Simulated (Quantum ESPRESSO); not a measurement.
# Counting the atoms in a cell of HfPbS₃

HfPbS₃ (space group Pm3̄m, No. 221), with a = 4.970 Å. The picture shows the structure after relaxing cell and atoms with PBE in Quantum ESPRESSO.

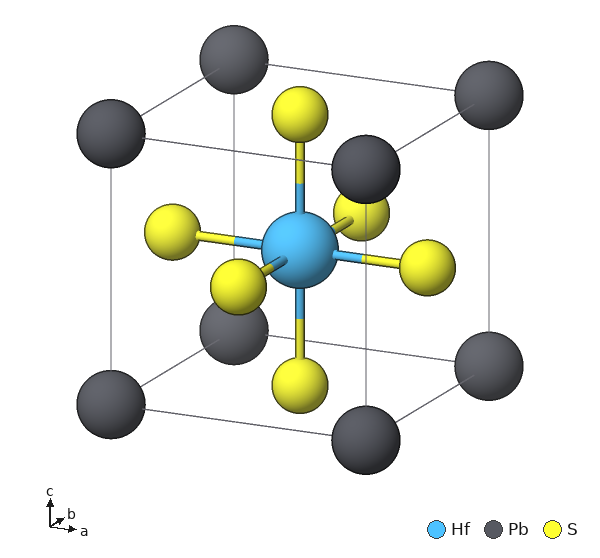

The picture shows more atoms than one cell owns: a corner is shared by eight cells, an edge by four and a face by two. That gives:

| element | place | drawn | share of each | atoms |
| --- | --- | --- | --- | --- |
| Hf | inside | 1 | 1 | 1 |
| Pb | at a corner | 8 | 1/8 | 1 |
| S | on a face | 6 | 1/2 | 3 |

So the cell holds 1 Hf, 1 Pb and 3 S, which is one formula unit of HfPbS₃.

Its volume is 122.77 Å³ and the atoms in it weigh 481.87 u, so the density is 481.87 × 1.6605 / 122.77 = 6.52 g/cm³.

This arrangement was built for the calculation; it isn't taken from a measured crystal.

The run (Quantum ESPRESSO's pw.x, cell relaxation, PBE, HfPbS3, 5 atoms, k-mesh 6×6×6, cutoff 60 Ry) took 2.8 min on 4 MPI ranks of Intel Xeon Platinum 8259CL at 2.50GHz (Skylake/Cascade Lake), shared host.

[This study's Quantum ESPRESSO runs used version 7.5.]
